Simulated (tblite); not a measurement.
## C$_{4}$H$_{11}$BN$_{2}$O: saddle-point search

C$_{4}$H$_{11}$BN$_{2}$O, computed with GFN2-xTB saddle search (eigenvector following) and harmonic vibrations, gas phase (tblite 0.8.0).

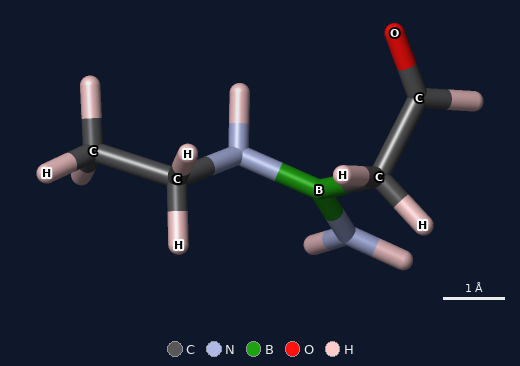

*The input geometry (stick view, seen at a tilt).*

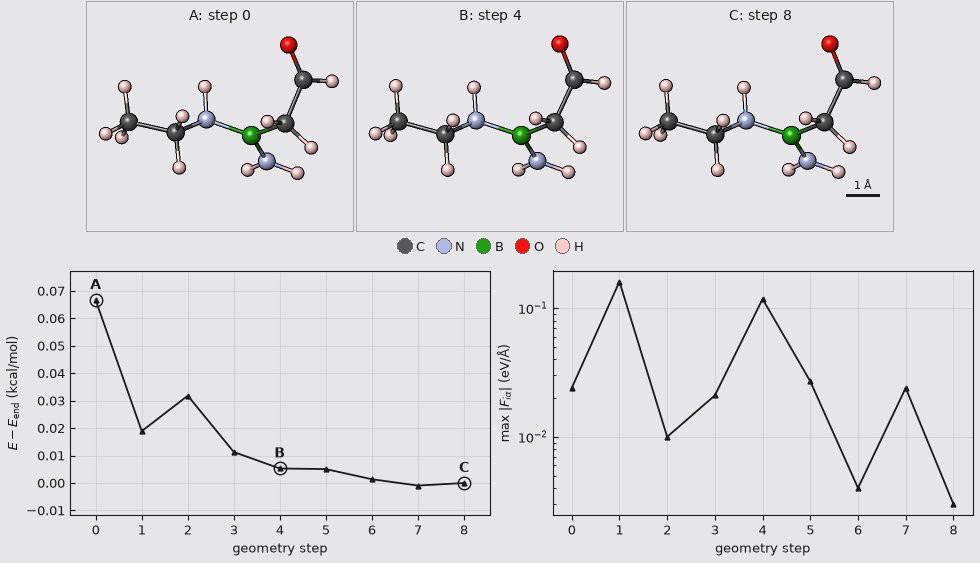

*Frames of the saddle-point search (ball-and-stick view, seen at a tilt) above the curves, on which the letters mark them (steps are counted from 0).*

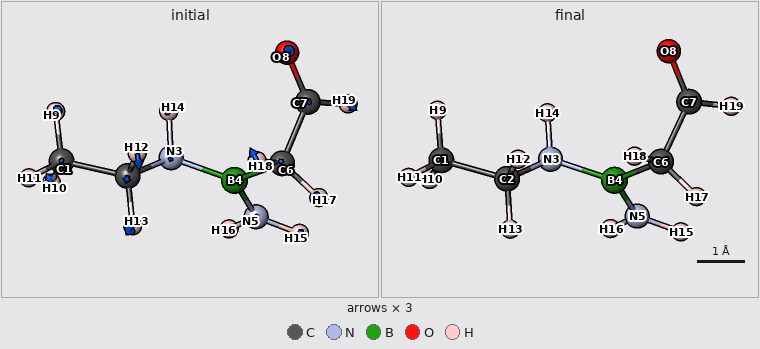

*Before (left) and after (right) the saddle-point search, at one scale (ball-and-stick view, seen at a tilt). The blue arrows give the displacements, magnified 3 times.*

Over 8 geometry steps the energy falls by 0.07 kcal/mol. Largest force component: 0.024 eV/Å at the start, 0.003 eV/Å at the end. H12 moves most after the best rigid fit: 0.13 Å. Largest moves by element: H 0.13 Å, O 0.12 Å, C 0.07 Å, N 0.04 Å. B stays in place. (Atoms are counted from 1 in the order of the input.)

These pictures come from the run below.

Input:
```
{"job": {"xc": "GFN2-xTB", "basis": "xTB", "kind": "saddle"}, "charge": 0, "multiplicity": 1}
C      2.909099     0.334068    -0.306518
C      1.464413     0.060470    -0.710059
N      0.614826    -0.022121     0.468013
B     -0.723644    -0.584064     0.354551
N     -1.039671    -1.723321     1.068269
C     -1.891227     0.097036    -0.560073
C     -2.480021     1.164832     0.277200
O     -2.129117     2.317567     0.307224
H      2.988100     1.306557     0.173269
H      3.249387    -0.423946     0.393323
H      3.556480     0.322886    -1.179617
H      1.134678     0.841918    -1.415818
H      1.402639    -0.902135    -1.224328
H      0.624751     0.869479     0.948953
H     -1.943916    -2.164412     1.073733
H     -0.365519    -2.189939     1.651542
H     -2.644724    -0.640186    -0.827544
H     -1.451607     0.529867    -1.456966
H     -3.274926     0.805444     0.964848
```

The first line tells a small driver script what to run in tblite; the rest is the geometry in Å.

Command:
```bash
OMP_NUM_THREADS=1 python <driver script> task.json out
```

What the program printed:
```
step      E/eV     max force
  0    -689.11492   0.0253
  1    -689.11699   0.1691
  2    -689.11643   0.0124
  3    -689.11732   0.0227
  4    -689.11758   0.1244
  5    -689.11759   0.0289
  6    -689.11775   0.0045
  7    -689.11785   0.0251
  8    -689.11781   0.0032
lowest wavenumbers (cm-1): -161.3 19.4 58.7 86.3 133.2 207.4
```

Trajectory as extended XYZ (Å, eV, eV/Å), 6 of the 9 frames kept, from step=0 to step=8:
```
19
Properties=species:S:1:pos:R:3:forces:R:3 step=0 energy=-689.11492
C     2.9091    0.3341   -0.3065    0.0100   0.0030   0.0080
C     1.4644    0.0605   -0.7101    0.0020   0.0020  -0.0080
N     0.6148   -0.0221    0.4680    0.0040  -0.0070  -0.0240
B    -0.7236   -0.5841    0.3546    0.0000  -0.0050  -0.0030
N    -1.0397   -1.7233    1.0683    0.0030   0.0010   0.0130
C    -1.8912    0.0970   -0.5601   -0.0060   0.0140  -0.0090
C    -2.4800    1.1648    0.2772   -0.0130  -0.0080   0.0070
O    -2.1291    2.3176    0.3072    0.0000   0.0030  -0.0010
H     2.9881    1.3066    0.1733    0.0020   0.0120   0.0090
H     3.2494   -0.4239    0.3933    0.0010  -0.0100   0.0130
H     3.5565    0.3229   -1.1796   -0.0100   0.0060  -0.0130
H     1.1347    0.8419   -1.4158   -0.0130  -0.0140  -0.0010
H     1.4026   -0.9021   -1.2243    0.0070  -0.0100  -0.0190
H     0.6248    0.8695    0.9490    0.0030  -0.0080   0.0170
H    -1.9439   -2.1644    1.0737    0.0090  -0.0080  -0.0010
H    -0.3655   -2.1899    1.6515    0.0030   0.0020   0.0110
H    -2.6447   -0.6402   -0.8275    0.0020   0.0160   0.0060
H    -1.4516    0.5299   -1.4570    0.0150   0.0010   0.0010
H    -3.2749    0.8054    0.9648   -0.0190   0.0090  -0.0070
19
Properties=species:S:1:pos:R:3:forces:R:3 step=2 energy=-689.11643
C     2.9058    0.3446   -0.3073    0.0010   0.0010   0.0000
C     1.4665    0.0426   -0.7102    0.0030   0.0000  -0.0040
N     0.6153   -0.0322    0.4670    0.0010  -0.0020  -0.0070
B    -0.7260   -0.5889    0.3566    0.0000  -0.0020  -0.0010
N    -1.0389   -1.7319    1.0655    0.0000   0.0000   0.0050
C    -1.8912    0.1050   -0.5523    0.0020  -0.0010   0.0000
C    -2.4804    1.1758    0.2805   -0.0090  -0.0040   0.0070
O    -2.1092    2.3217    0.3271    0.0010   0.0100   0.0050
H     2.9667    1.3203    0.1693    0.0000   0.0040   0.0020
H     3.2603   -0.4047    0.3953    0.0010  -0.0010   0.0050
H     3.5520    0.3430   -1.1815   -0.0050   0.0020  -0.0040
H     1.1257    0.8070   -1.4296   -0.0040  -0.0070  -0.0010
H     1.4206   -0.9288   -1.2103    0.0030  -0.0030  -0.0050
H     0.6254    0.8629    0.9418    0.0010  -0.0030   0.0060
H    -1.9410   -2.1772    1.0713    0.0020  -0.0020   0.0000
H    -0.3610   -2.1986    1.6446    0.0000   0.0010   0.0030
H    -2.6484   -0.6251   -0.8270   -0.0040  -0.0010  -0.0010
H    -1.4415    0.5368   -1.4447    0.0090   0.0050  -0.0070
H    -3.3007    0.8278    0.9439   -0.0040   0.0040  -0.0040
19
Properties=species:S:1:pos:R:3:forces:R:3 step=3 energy=-689.11732
C     2.9093    0.3502   -0.3138   -0.0050   0.0000   0.0030
C     1.4750    0.0204   -0.7134    0.0040   0.0000  -0.0030
N     0.6225   -0.0416    0.4634   -0.0010  -0.0010  -0.0020
B    -0.7251   -0.5841    0.3554    0.0010   0.0010  -0.0020
N    -1.0493   -1.7213    1.0687    0.0000   0.0000   0.0010
C    -1.8828    0.1220   -0.5540    0.0040  -0.0050  -0.0040
C    -2.4964    1.1666    0.2947   -0.0020  -0.0100  -0.0020
O    -2.1376    2.3144    0.3748    0.0070   0.0210   0.0050
H     2.9558    1.3358    0.1446   -0.0020  -0.0050  -0.0040
H     3.2734   -0.3808    0.4035   -0.0030   0.0060  -0.0040
H     3.5562    0.3415   -1.1873    0.0010   0.0000  -0.0030
H     1.1254    0.7651   -1.4497    0.0030  -0.0080   0.0050
H     1.4429   -0.9618   -1.1942    0.0020   0.0070   0.0040
H     0.6395    0.8560    0.9337    0.0000  -0.0010   0.0010
H    -1.9554   -2.1581    1.0765   -0.0020   0.0000   0.0000
H    -0.3758   -2.1917    1.6499    0.0000  -0.0010   0.0010
H    -2.6287   -0.6081   -0.8583    0.0000  -0.0010  -0.0010
H    -1.4236    0.5797   -1.4287    0.0030   0.0010  -0.0010
H    -3.3251    0.7960    0.9343   -0.0080  -0.0040   0.0040
19
Properties=species:S:1:pos:R:3:forces:R:3 step=5 energy=-689.11759
C     2.9093    0.3554   -0.3173   -0.0030   0.0000   0.0010
C     1.4780    0.0099   -0.7137    0.0020   0.0000  -0.0010
N     0.6254   -0.0477    0.4633    0.0000   0.0000   0.0000
B    -0.7248   -0.5838    0.3549    0.0000   0.0010  -0.0010
N    -1.0558   -1.7183    1.0693    0.0000   0.0000   0.0010
C    -1.8779    0.1288   -0.5552    0.0030  -0.0040   0.0000
C    -2.4990    1.1630    0.3008   -0.0040  -0.0160  -0.0040
O    -2.1432    2.3106    0.3956    0.0090   0.0270   0.0050
H     2.9476    1.3464    0.1299   -0.0010  -0.0020  -0.0020
H     3.2787   -0.3646    0.4081   -0.0010   0.0020  -0.0010
H     3.5566    0.3423   -1.1906    0.0000   0.0000  -0.0010
H     1.1227    0.7442   -1.4574    0.0010  -0.0030   0.0010
H     1.4539   -0.9771   -1.1849    0.0010   0.0030   0.0020
H     0.6445    0.8512    0.9312    0.0000   0.0000   0.0000
H    -1.9646   -2.1497    1.0771   -0.0010   0.0000   0.0000
H    -0.3857   -2.1918    1.6519    0.0000   0.0000   0.0000
H    -2.6201   -0.5995   -0.8718   -0.0030  -0.0030  -0.0020
H    -1.4142    0.5967   -1.4220    0.0030   0.0030  -0.0030
H    -3.3312    0.7840    0.9309   -0.0080  -0.0050   0.0050
19
Properties=species:S:1:pos:R:3:forces:R:3 step=6 energy=-689.11775
C     2.9099    0.3580   -0.3207   -0.0010   0.0000   0.0010
C     1.4805    0.0026   -0.7145    0.0010   0.0000   0.0000
N     0.6282   -0.0516    0.4628    0.0000   0.0000   0.0000
B    -0.7242   -0.5823    0.3546    0.0000   0.0000   0.0000
N    -1.0610   -1.7137    1.0713    0.0000   0.0000   0.0000
C    -1.8735    0.1345   -0.5572    0.0000   0.0010   0.0000
C    -2.5032    1.1580    0.3057    0.0010   0.0020   0.0000
O    -2.1503    2.3054    0.4162   -0.0020  -0.0040   0.0000
H     2.9435    1.3530    0.1179    0.0000  -0.0020  -0.0010
H     3.2824   -0.3540    0.4110   -0.0010   0.0020  -0.0010
H     3.5575    0.3403   -1.1937    0.0000   0.0000   0.0000
H     1.1216    0.7301   -1.4633    0.0010  -0.0020   0.0010
H     1.4611   -0.9876   -1.1791    0.0010   0.0010   0.0010
H     0.6498    0.8477    0.9299    0.0000   0.0000   0.0000
H    -1.9720   -2.1405    1.0798    0.0000   0.0010   0.0000
H    -0.3937   -2.1889    1.6556    0.0000   0.0000   0.0000
H    -2.6113   -0.5935   -0.8855    0.0010   0.0020   0.0000
H    -1.4059    0.6124   -1.4166    0.0000   0.0000   0.0020
H    -3.3395    0.7701    0.9256    0.0010   0.0000  -0.0010
19
Properties=species:S:1:pos:R:3:forces:R:3 step=8 energy=-689.11781
C     2.9104    0.3595   -0.3227    0.0000   0.0000   0.0000
C     1.4823   -0.0020   -0.7149    0.0000   0.0000   0.0000
N     0.6300   -0.0541    0.4626    0.0000   0.0000   0.0000
B    -0.7238   -0.5813    0.3543    0.0000   0.0000   0.0000
N    -1.0643   -1.7108    1.0722    0.0000   0.0000   0.0000
C    -1.8709    0.1382   -0.5581    0.0000   0.0010   0.0000
C    -2.5061    1.1550    0.3087    0.0000   0.0010   0.0000
O    -2.1570    2.3029    0.4264   -0.0010  -0.0030   0.0000
H     2.9411    1.3568    0.1108    0.0000  -0.0010  -0.0010
H     3.2848   -0.3476    0.4128    0.0000   0.0010  -0.0010
H     3.5583    0.3392   -1.1954    0.0000   0.0000   0.0000
H     1.1212    0.7212   -1.4668    0.0000  -0.0010   0.0000
H     1.4658   -0.9941   -1.1754    0.0000   0.0000   0.0000
H     0.6535    0.8453    0.9294    0.0000   0.0000   0.0000
H    -1.9766   -2.1347    1.0810    0.0000   0.0000   0.0000
H    -0.3986   -2.1875    1.6573    0.0000   0.0000   0.0000
H    -2.6058   -0.5895   -0.8933    0.0010   0.0010   0.0000
H    -1.4014    0.6223   -1.4130    0.0000   0.0000   0.0010
H    -3.3429    0.7611    0.9241    0.0010   0.0000  -0.0010
```

Results in brief:

```tsv
quantity	value
outcome	converged
total energy	−689.1178 eV
point group	C1
hardware	1 CPU thread, shared host
wall time	11 s
peak memory	0.2 GiB
```

Hardware: one thread of AMD EPYC. The machine was shared with other jobs.
